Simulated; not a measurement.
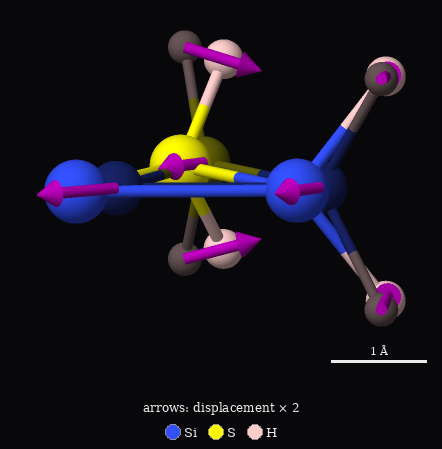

A relaxation of Si2H4S. The starting structure is drawn faded, the final one solid; purple arrows show the displacements, 2 times their true length. The two geometries are superimposed by the best rigid fit.

Style: ball-and-stick. Shown from a free direction.

The calculation used an electronic-structure code, RKS PBE-D4/def2-SVP. Set-up: force threshold 0.03 eV/Å; at most 250 steps.

**What happened in the run?**

The energy falls by 1.719 eV in 7 geometry steps. The largest force component goes from 2.9 to 0.01 eV/Å. The atom that moves furthest after the best rigid fit is a Si atom (0.50 Å). Largest moves by element: Si 0.50 Å, H 0.45 Å, S 0.34 Å. Among the contacts that change: Si–Si 2.151 → 2.329 Å, S–Si 2.151 → 2.272 Å, H–S 1.360 → 1.422 Å, H–Si 1.482 → 1.523 Å. Among the angles between lasting bonds that change: H–S–H 111.7° → 90.3°, Si–S–H 115.2° → 134.8°, S–Si–H 122.3° → 103.8°.

Run time: the run behind this (7 atoms in its input) took 11 s of wall time on 2 threads of Arm Neoverse V1. The command was `dft run in.yaml --threads 2 --pin off --events-out ev --progress --plain --max-ram 4352MiB`. The host was shared, and the program was a development build.
